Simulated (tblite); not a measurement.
**Geometry relaxation of C₃H₄BBrO₂**

- system: C₃H₄BBrO₂, SMILES BrBC1OC=CO1
- method: GFN2-xTB geometry optimisation, gas phase (tblite 0.8.0)

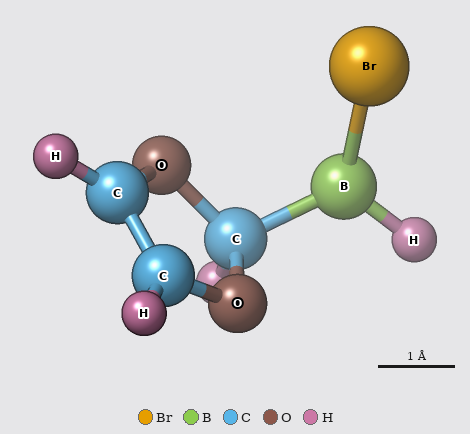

Fig. 1: The structure as given in the input (ball-and-stick view, seen at a tilt). Bond lengths as drawn: B–Br 1.99 Å, B–C 1.59 Å, B–H 1.22 Å, C–C 1.33 Å, C–H 1.08 to 1.11 Å and C–O 1.38 to 1.42 Å.

Input
```
{"job": {"kind": "relax", "xc": "GFN2-xTB", "basis": "xTB"}, "charge": 0, "multiplicity": 1}
Br     1.532700     2.279900     0.484600
B      1.901700     0.374500     0.035800
C      0.639200    -0.474400    -0.430100
O     -0.078900    -0.901600     0.693500
C     -1.382500    -0.453700     0.623500
C     -1.503800     0.296800    -0.471300
O     -0.281300     0.352200    -1.119700
H      2.810200    -0.217600     0.585600
H      0.994600    -1.350800    -1.003300
H     -2.179100    -0.666200     1.315300
H     -2.447500     0.763600    -0.739900
```

The first line tells a small driver script what to run in tblite; the rest is the geometry in Å.

Machine: 1 CPU thread, shared host.

Run as:
```bash
OMP_NUM_THREADS=1 python <driver script> task.json out
```

The program's output
```
step      E/eV     max force
  0    -595.39863    2.529
  1    -595.67903    1.696
  2    -595.87138    1.484
  3    -595.93219    1.012
  4    -595.99388    0.926
  5    -596.03409    0.525
  6    -596.04604    0.308
  7    -596.05655    0.239
  8    -596.06292    0.247
  9    -596.06720    0.165
 10    -596.06896    0.098
 11    -596.06996    0.083
 12    -596.07065    0.070
 13    -596.07111    0.052
 14    -596.07133    0.034
 15    -596.07144    0.031
 16    -596.07156    0.043
 17    -596.07178    0.060
 18    -596.07218    0.074
 19    -596.07281    0.084
 20    -596.07350    0.070
 21    -596.07397    0.043
 22    -596.07419    0.035
 23    -596.07437    0.038
 24    -596.07462    0.046
 25    -596.07483    0.036
 26    -596.07497    0.031
 27    -596.07507    0.025
 28    -596.07517    0.035
 29    -596.07530    0.037
 30    -596.07541    0.032
 31    -596.07548    0.027
 32    -596.07553    0.022
 33    -596.07559    0.020
 34    -596.07564    0.021
 35    -596.07568    0.020
 36    -596.07571    0.015
 37    -596.07574    0.017
 38    -596.07579    0.023
 39    -596.07584    0.028
 40    -596.07590    0.024
 41    -596.07594    0.017
 42    -596.07598    0.019
 43    -596.07601    0.017
 44    -596.07605    0.021
 45    -596.07609    0.019
 46    -596.07615    0.025
 47    -596.07622    0.031
 48    -596.07629    0.024
 49    -596.07634    0.018
 50    -596.07636    0.016
 51    -596.07639    0.016
 52    -596.07643    0.021
 53    -596.07646    0.016
 54    -596.07648    0.009
```

Trajectory as extended XYZ (Å, eV, eV/Å), 20 of the 55 frames kept, from step=0 to step=54
```
11
Properties=species:S:1:pos:R:3:forces:R:3 step=0 energy=-595.39863
Br    1.5327    2.2799    0.4846    0.5690  -1.9120  -0.5940
B     1.9017    0.3745    0.0358    0.2910   1.2650   2.0610
C     0.6392   -0.4744   -0.4301   -0.2540   0.9270  -0.2960
O    -0.0789   -0.9016    0.6935    0.0840  -1.4100   2.0980
C    -1.3825   -0.4537    0.6235   -0.0190   0.6180  -0.9440
C    -1.5038    0.2968   -0.4713   -0.2600  -0.4850   0.6350
O    -0.2813    0.3522   -1.1197   -0.9210   0.6550  -1.5080
H     2.8102   -0.2176    0.5856   -0.5570   0.7810  -0.6670
H     0.9946   -1.3508   -1.0033   -0.6180  -0.2340  -0.4020
H    -2.1791   -0.6662    1.3153    0.7330  -0.3050   0.2140
H    -2.4475    0.7636   -0.7399    0.9520   0.0990  -0.5980
11
Properties=species:S:1:pos:R:3:forces:R:3 step=3 energy=-595.93219
Br    1.5656    2.1892    0.4557    0.1750   0.3210   0.0030
B     1.8858    0.4244    0.1338   -0.7330  -0.6650   0.2110
C     0.6251   -0.4381   -0.4315   -0.1210  -0.0860   0.1850
O    -0.0825   -0.9416    0.7545    0.1490   0.3160  -0.5370
C    -1.3690   -0.4523    0.6147    0.0110  -0.2890   0.4380
C    -1.5012    0.2839   -0.4668   -0.1930   0.1460  -0.3060
O    -0.3219    0.3654   -1.1734    0.2200  -0.3840   0.1980
H     2.7920   -0.1775    0.5550    0.1770   0.2040  -0.0610
H     0.9526   -1.3432   -1.0170   -0.4640   0.5050   0.0650
H    -2.1369   -0.6833    1.3277    0.3870  -0.1720   0.1730
H    -2.4042    0.7757   -0.7787    0.3910   0.1030  -0.3670
11
Properties=species:S:1:pos:R:3:forces:R:3 step=6 energy=-596.04604
Br    1.5924    2.1880    0.4468    0.0190   0.2140   0.0560
B     1.8258    0.3909    0.1878    0.1640   0.0760   0.0100
C     0.6081   -0.4331   -0.4213   -0.0070  -0.0780  -0.0900
O    -0.0755   -0.9339    0.7423   -0.0850  -0.0690   0.1940
C    -1.3635   -0.4582    0.6210   -0.1620   0.0400   0.0000
C    -1.5029    0.2728   -0.4710   -0.1030   0.0100  -0.0520
O    -0.3243    0.3429   -1.1751   -0.0550   0.1170   0.0320
H     2.7995   -0.1471    0.5401   -0.0040  -0.0330   0.0540
H     0.9005   -1.3053   -1.0233    0.0160  -0.2070  -0.2280
H    -2.0919   -0.7090    1.3579    0.1230  -0.1270   0.2280
H    -2.3628    0.7947   -0.8310    0.0950   0.0580  -0.2040
11
Properties=species:S:1:pos:R:3:forces:R:3 step=9 energy=-596.06720
Br    1.6024    2.2061    0.4505    0.0090  -0.1120   0.0100
B     1.8236    0.3935    0.1994    0.0300   0.1030  -0.1250
C     0.6038   -0.4412   -0.4247    0.0290   0.0120   0.0430
O    -0.0839   -0.9339    0.7493   -0.0210   0.0500  -0.1520
C    -1.3767   -0.4576    0.6241    0.0200  -0.0030  -0.0280
C    -1.5124    0.2691   -0.4750    0.0090  -0.0390   0.0950
O    -0.3284    0.3465   -1.1683    0.0200  -0.0140   0.0690
H     2.8016   -0.1432    0.5441   -0.0390  -0.0160   0.0720
H     0.8862   -1.3146   -1.0471   -0.0220   0.0140   0.0440
H    -2.0667   -0.7299    1.3919    0.0110  -0.0130   0.0570
H    -2.3442    0.8077   -0.8702   -0.0440   0.0180  -0.0850
11
Properties=species:S:1:pos:R:3:forces:R:3 step=11 energy=-596.06996
Br    1.6029    2.2055    0.4525    0.0080  -0.0440  -0.0010
B     1.8285    0.3989    0.1911    0.0230  -0.0470  -0.0590
C     0.6053   -0.4421   -0.4241   -0.0080   0.0530  -0.0100
O    -0.0859   -0.9324    0.7440    0.0300  -0.0310  -0.0040
C    -1.3793   -0.4581    0.6245    0.0040  -0.0380   0.0350
C    -1.5152    0.2690   -0.4728   -0.0250   0.0520  -0.0350
O    -0.3277    0.3477   -1.1632   -0.0230   0.0130   0.0000
H     2.7994   -0.1450    0.5497   -0.0470   0.0180   0.0380
H     0.8856   -1.3173   -1.0483   -0.0230   0.0520   0.0610
H    -2.0637   -0.7327    1.3989    0.0400   0.0050  -0.0020
H    -2.3445    0.8091   -0.8782    0.0220  -0.0330  -0.0240
11
Properties=species:S:1:pos:R:3:forces:R:3 step=14 energy=-596.07133
Br    1.6046    2.2012    0.4529    0.0080   0.0190  -0.0070
B     1.8310    0.3977    0.1835   -0.0090  -0.0110   0.0100
C     0.6044   -0.4382   -0.4247   -0.0170   0.0020  -0.0150
O    -0.0849   -0.9336    0.7416    0.0040   0.0120   0.0240
C    -1.3791   -0.4601    0.6247    0.0080   0.0050  -0.0140
C    -1.5170    0.2705   -0.4714    0.0070  -0.0080   0.0070
O    -0.3298    0.3503   -1.1618   -0.0060   0.0290  -0.0150
H     2.7950   -0.1446    0.5560    0.0010  -0.0240   0.0240
H     0.8824   -1.3137   -1.0445    0.0010  -0.0010  -0.0170
H    -2.0580   -0.7343    1.4032    0.0140   0.0010   0.0000
H    -2.3432    0.8074   -0.8856   -0.0100  -0.0240   0.0040
11
Properties=species:S:1:pos:R:3:forces:R:3 step=17 energy=-596.07178
Br    1.6069    2.2019    0.4516    0.0140  -0.0210  -0.0120
B     1.8304    0.3958    0.1833    0.0030   0.0240   0.0270
C     0.6024   -0.4362   -0.4271    0.0390   0.0040   0.0040
O    -0.0833   -0.9312    0.7431    0.0180   0.0370  -0.0440
C    -1.3779   -0.4607    0.6240    0.0040   0.0050   0.0100
C    -1.5170    0.2706   -0.4712   -0.0060  -0.0060  -0.0070
O    -0.3312    0.3549   -1.1627    0.0160  -0.0230   0.0260
H     2.7926   -0.1481    0.5621   -0.0300  -0.0120   0.0090
H     0.8806   -1.3122   -1.0462   -0.0180   0.0010  -0.0220
H    -2.0535   -0.7348    1.4049   -0.0090   0.0010   0.0030
H    -2.3446    0.8027   -0.8876   -0.0320  -0.0100   0.0070
11
Properties=species:S:1:pos:R:3:forces:R:3 step=20 energy=-596.07350
Br    1.6206    2.2018    0.4424    0.0270  -0.0200   0.0020
B     1.8298    0.3916    0.1881    0.0250   0.0100   0.0080
C     0.6031   -0.4259   -0.4389    0.0640   0.0180   0.0040
O    -0.0702   -0.9115    0.7421    0.0380  -0.0060  -0.0310
C    -1.3705   -0.4606    0.6223    0.0030   0.0070   0.0600
C    -1.5190    0.2692   -0.4721   -0.0360   0.0000  -0.0490
O    -0.3340    0.3720   -1.1623    0.0080  -0.0660   0.0210
H     2.7737   -0.1688    0.5932   -0.0650   0.0230  -0.0040
H     0.8695   -1.3056   -1.0598   -0.0310   0.0240  -0.0110
H    -2.0368   -0.7356    1.4107   -0.0280  -0.0060  -0.0080
H    -2.3609    0.7763   -0.8917   -0.0050   0.0160   0.0080
11
Properties=species:S:1:pos:R:3:forces:R:3 step=23 energy=-596.07437
Br    1.6290    2.2011    0.4391    0.0220   0.0280   0.0120
B     1.8301    0.3911    0.1905   -0.0130   0.0080  -0.0270
C     0.6066   -0.4209   -0.4434   -0.0330  -0.0080  -0.0080
O    -0.0625   -0.9042    0.7405   -0.0050  -0.0070   0.0240
C    -1.3663   -0.4586    0.6245    0.0140   0.0130  -0.0040
C    -1.5213    0.2659   -0.4739    0.0110  -0.0320   0.0180
O    -0.3352    0.3741   -1.1621   -0.0220  -0.0030  -0.0290
H     2.7618   -0.1757    0.6060   -0.0010  -0.0070   0.0230
H     0.8629   -1.3010   -1.0667    0.0130   0.0010  -0.0090
H    -2.0324   -0.7368    1.4124   -0.0070  -0.0060  -0.0090
H    -2.3673    0.7677   -0.8929    0.0200   0.0120   0.0090
11
Properties=species:S:1:pos:R:3:forces:R:3 step=26 energy=-596.07497
Br    1.6401    2.2046    0.4384    0.0150   0.0050  -0.0020
B     1.8292    0.3923    0.1881   -0.0150   0.0060   0.0070
C     0.6058   -0.4177   -0.4484   -0.0080  -0.0030  -0.0090
O    -0.0563   -0.8993    0.7415   -0.0080   0.0160  -0.0170
C    -1.3613   -0.4560    0.6281   -0.0090  -0.0180  -0.0180
C    -1.5227    0.2599   -0.4748    0.0070   0.0150   0.0160
O    -0.3396    0.3735   -1.1657   -0.0100  -0.0060  -0.0100
H     2.7500   -0.1816    0.6201   -0.0100   0.0020   0.0040
H     0.8594   -1.2969   -1.0736    0.0240  -0.0160   0.0100
H    -2.0301   -0.7387    1.4121    0.0100  -0.0020   0.0060
H    -2.3690    0.7627   -0.8918    0.0040   0.0030   0.0130
11
Properties=species:S:1:pos:R:3:forces:R:3 step=28 energy=-596.07517
Br    1.6449    2.2062    0.4378    0.0100  -0.0060  -0.0060
B     1.8277    0.3928    0.1880   -0.0030  -0.0010   0.0140
C     0.6048   -0.4167   -0.4511    0.0250   0.0070  -0.0070
O    -0.0547   -0.8964    0.7410    0.0100  -0.0080  -0.0160
C    -1.3603   -0.4567    0.6279   -0.0110  -0.0170   0.0060
C    -1.5228    0.2594   -0.4740   -0.0130   0.0280  -0.0160
O    -0.3418    0.3734   -1.1679    0.0050  -0.0190   0.0010
H     2.7453   -0.1839    0.6254   -0.0260   0.0090  -0.0060
H     0.8602   -1.2967   -1.0752    0.0100  -0.0040   0.0140
H    -2.0282   -0.7393    1.4125    0.0080  -0.0030   0.0110
H    -2.3696    0.7607   -0.8903   -0.0150   0.0120   0.0050
11
Properties=species:S:1:pos:R:3:forces:R:3 step=31 energy=-596.07548
Br    1.6542    2.2088    0.4365   -0.0060   0.0070  -0.0080
B     1.8244    0.3943    0.1889    0.0000   0.0000   0.0030
C     0.6053   -0.4149   -0.4557    0.0000  -0.0020   0.0070
O    -0.0516   -0.8936    0.7383   -0.0050  -0.0270   0.0000
C    -1.3594   -0.4586    0.6271    0.0090   0.0140   0.0000
C    -1.5238    0.2599   -0.4734   -0.0060  -0.0070  -0.0100
O    -0.3452    0.3704   -1.1720    0.0040   0.0010  -0.0020
H     2.7348   -0.1862    0.6333   -0.0040  -0.0080   0.0050
H     0.8630   -1.2969   -1.0761    0.0070   0.0090   0.0020
H    -2.0244   -0.7411    1.4146    0.0140   0.0020   0.0020
H    -2.3720    0.7606   -0.8875   -0.0140   0.0110   0.0010
11
Properties=species:S:1:pos:R:3:forces:R:3 step=34 energy=-596.07564
Br    1.6576    2.2108    0.4346   -0.0090   0.0010  -0.0090
B     1.8228    0.3953    0.1898   -0.0020   0.0030   0.0020
C     0.6056   -0.4145   -0.4567   -0.0130  -0.0040   0.0020
O    -0.0513   -0.8963    0.7363   -0.0150   0.0010  -0.0120
C    -1.3580   -0.4577    0.6270   -0.0020   0.0040  -0.0040
C    -1.5250    0.2595   -0.4745    0.0090  -0.0080   0.0110
O    -0.3463    0.3687   -1.1741   -0.0060   0.0040   0.0010
H     2.7294   -0.1882    0.6375    0.0060  -0.0070   0.0100
H     0.8658   -1.2958   -1.0761    0.0100   0.0050  -0.0100
H    -2.0207   -0.7415    1.4159    0.0040   0.0070   0.0010
H    -2.3744    0.7624   -0.8857    0.0180  -0.0070   0.0080
11
Properties=species:S:1:pos:R:3:forces:R:3 step=37 energy=-596.07574
Br    1.6584    2.2121    0.4319   -0.0060  -0.0060  -0.0080
B     1.8216    0.3957    0.1911    0.0010  -0.0060   0.0020
C     0.6049   -0.4144   -0.4575    0.0110   0.0020  -0.0070
O    -0.0523   -0.8983    0.7339    0.0100  -0.0070   0.0010
C    -1.3575   -0.4572    0.6268   -0.0040  -0.0120   0.0090
C    -1.5251    0.2592   -0.4745    0.0010   0.0100   0.0010
O    -0.3473    0.3683   -1.1753    0.0040  -0.0050   0.0020
H     2.7263   -0.1902    0.6414   -0.0070   0.0080   0.0050
H     0.8688   -1.2944   -1.0774    0.0000   0.0060  -0.0100
H    -2.0178   -0.7407    1.4173   -0.0140   0.0050   0.0080
H    -2.3745    0.7626   -0.8836    0.0030   0.0040  -0.0020
11
Properties=species:S:1:pos:R:3:forces:R:3 step=40 energy=-596.07590
Br    1.6583    2.2129    0.4259   -0.0040   0.0030  -0.0020
B     1.8195    0.3956    0.1930   -0.0050  -0.0030  -0.0040
C     0.6054   -0.4144   -0.4598    0.0020  -0.0110   0.0010
O    -0.0524   -0.9029    0.7299    0.0150  -0.0120   0.0140
C    -1.3573   -0.4582    0.6278    0.0150  -0.0060  -0.0040
C    -1.5243    0.2595   -0.4729   -0.0030   0.0070   0.0060
O    -0.3485    0.3664   -1.1768    0.0030   0.0020   0.0040
H     2.7203   -0.1915    0.6490   -0.0030   0.0090   0.0080
H     0.8738   -1.2909   -1.0823   -0.0060  -0.0070  -0.0070
H    -2.0165   -0.7382    1.4210    0.0010   0.0030  -0.0080
H    -2.3729    0.7643   -0.8808   -0.0140   0.0150  -0.0070
11
Properties=species:S:1:pos:R:3:forces:R:3 step=43 energy=-596.07601
Br    1.6570    2.2136    0.4214   -0.0050   0.0000  -0.0020
B     1.8176    0.3954    0.1938   -0.0010   0.0030  -0.0010
C     0.6059   -0.4160   -0.4611   -0.0050  -0.0050   0.0000
O    -0.0514   -0.9077    0.7281   -0.0070   0.0050  -0.0100
C    -1.3557   -0.4597    0.6281    0.0010   0.0060  -0.0050
C    -1.5239    0.2608   -0.4710    0.0060   0.0000   0.0020
O    -0.3489    0.3650   -1.1771    0.0000   0.0040   0.0030
H     2.7162   -0.1907    0.6549    0.0000   0.0060   0.0080
H     0.8766   -1.2896   -1.0863   -0.0110  -0.0130   0.0010
H    -2.0156   -0.7359    1.4223    0.0110  -0.0040  -0.0100
H    -2.3724    0.7676   -0.8790    0.0110  -0.0020   0.0130
11
Properties=species:S:1:pos:R:3:forces:R:3 step=45 energy=-596.07609
Br    1.6558    2.2142    0.4182   -0.0080  -0.0040  -0.0040
B     1.8161    0.3952    0.1943    0.0040  -0.0010   0.0010
C     0.6059   -0.4176   -0.4622    0.0070   0.0070  -0.0080
O    -0.0509   -0.9100    0.7266   -0.0050   0.0040  -0.0120
C    -1.3542   -0.4603    0.6277   -0.0090   0.0070   0.0070
C    -1.5232    0.2619   -0.4698    0.0090   0.0010  -0.0110
O    -0.3490    0.3649   -1.1769    0.0090   0.0010  -0.0080
H     2.7134   -0.1897    0.6600   -0.0040   0.0060   0.0050
H     0.8769   -1.2903   -1.0890   -0.0140  -0.0060   0.0080
H    -2.0136   -0.7349    1.4221   -0.0020  -0.0130   0.0080
H    -2.3717    0.7694   -0.8771    0.0110  -0.0010   0.0150
11
Properties=species:S:1:pos:R:3:forces:R:3 step=48 energy=-596.07629
Br    1.6514    2.2154    0.4074   -0.0120  -0.0040  -0.0050
B     1.8119    0.3947    0.1959    0.0040  -0.0070  -0.0010
C     0.6068   -0.4208   -0.4671    0.0090   0.0080  -0.0070
O    -0.0497   -0.9172    0.7200    0.0120   0.0020   0.0110
C    -1.3508   -0.4609    0.6277    0.0000   0.0010   0.0070
C    -1.5197    0.2647   -0.4673    0.0000   0.0000  -0.0100
O    -0.3482    0.3643   -1.1786    0.0070  -0.0010  -0.0150
H     2.7033   -0.1863    0.6770   -0.0010  -0.0050   0.0010
H     0.8763   -1.2923   -1.0961    0.0000   0.0050   0.0070
H    -2.0080   -0.7343    1.4238   -0.0110  -0.0160   0.0140
H    -2.3680    0.7754   -0.8687   -0.0090   0.0180  -0.0020
11
Properties=species:S:1:pos:R:3:forces:R:3 step=51 energy=-596.07639
Br    1.6473    2.2152    0.4032   -0.0090  -0.0030  -0.0040
B     1.8110    0.3941    0.1960   -0.0010   0.0010   0.0010
C     0.6078   -0.4219   -0.4688   -0.0060  -0.0030   0.0040
O    -0.0488   -0.9194    0.7186    0.0000   0.0160   0.0020
C    -1.3497   -0.4606    0.6282    0.0030   0.0010  -0.0040
C    -1.5181    0.2656   -0.4671   -0.0060  -0.0020   0.0070
O    -0.3472    0.3635   -1.1802   -0.0110  -0.0040   0.0080
H     2.7007   -0.1848    0.6822    0.0020  -0.0090   0.0010
H     0.8762   -1.2933   -1.0974    0.0090   0.0000  -0.0020
H    -2.0074   -0.7358    1.4246    0.0110  -0.0020  -0.0120
H    -2.3663    0.7803   -0.8652    0.0080   0.0060  -0.0010
11
Properties=species:S:1:pos:R:3:forces:R:3 step=54 energy=-596.07648
Br    1.6413    2.2144    0.3985   -0.0020  -0.0010   0.0010
B     1.8100    0.3931    0.1965   -0.0020   0.0020   0.0000
C     0.6081   -0.4233   -0.4701    0.0000  -0.0010   0.0010
O    -0.0476   -0.9195    0.7180   -0.0020   0.0020  -0.0030
C    -1.3484   -0.4605    0.6282    0.0000   0.0020   0.0020
C    -1.5175    0.2667   -0.4662    0.0010   0.0020   0.0010
O    -0.3474    0.3623   -1.1809    0.0000  -0.0010   0.0050
H     2.6986   -0.1846    0.6869   -0.0070  -0.0010  -0.0040
H     0.8774   -1.2944   -1.0988    0.0010  -0.0010   0.0000
H    -2.0055   -0.7377    1.4241    0.0040   0.0020  -0.0030
H    -2.3638    0.7862   -0.8623    0.0070  -0.0050   0.0000
```

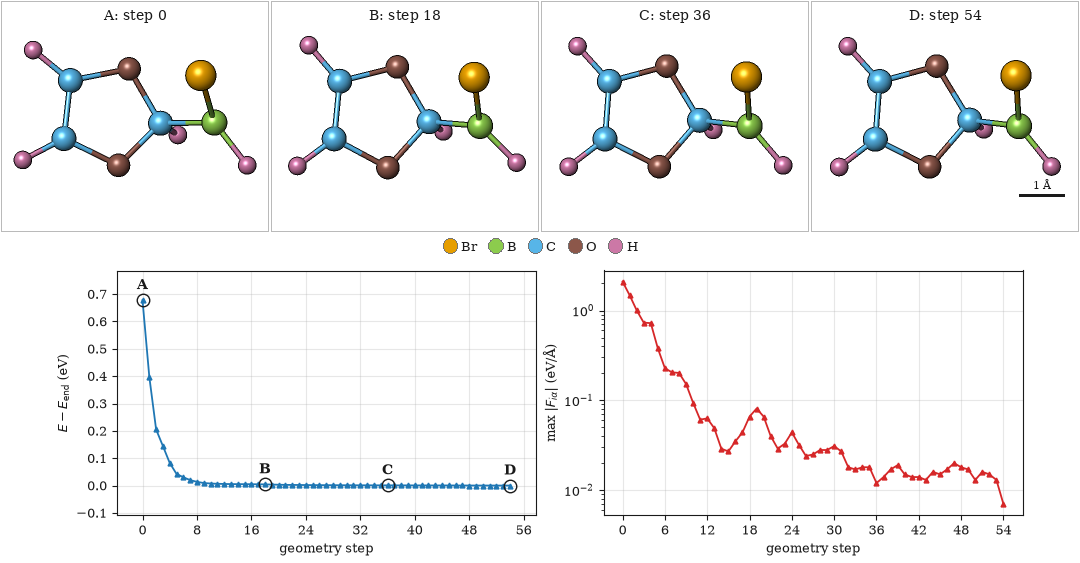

Fig. 2: Frames of the relaxation (ball-and-stick view, seen at a tilt) above the curves, on which the letters mark them (steps are counted from 0).

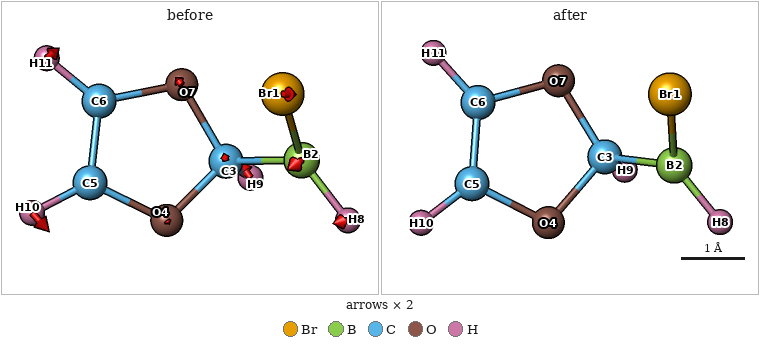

Fig. 3: Before (left) and after (right) the relaxation, at one scale (ball-and-stick view, seen at a tilt). The red arrows give the displacements, magnified 2 times. After 54 geometry steps the energy has fallen by 0.678 eV. Largest force component: 2.1 eV/Å at the start, 0.007 eV/Å at the end. The atom that moves furthest after the best rigid fit is H10 (0.22 Å). Largest moves by element: H 0.22 Å, B 0.19 Å, Br 0.15 Å, O 0.09 Å, C 0.07 Å. Among the contacts that change: Br1–B2 1.992 → 1.840 Å, B2–H8 1.216 → 1.168 Å, C3–O4 1.400 → 1.445 Å, C6–H11 1.087 → 1.069 Å. Among the angles that change: O7–C6–H11 129.3° → 116.6°, C5–C6–H11 121.6° → 132.4°, O4–C5–H10 127.0° → 116.4°. (Atoms are counted from 1 in the order of the input.)

Summary

- outcome: converged
- total energy: −596.0765 eV
- peak memory: 0.18 GiB

The GFN2-xTB geometry optimisation behind this (11 atoms in its input) took 0.34 s of wall time on one thread of Intel Xeon at 2.7 GHz. The machine was shared with other jobs, which can slow a run.
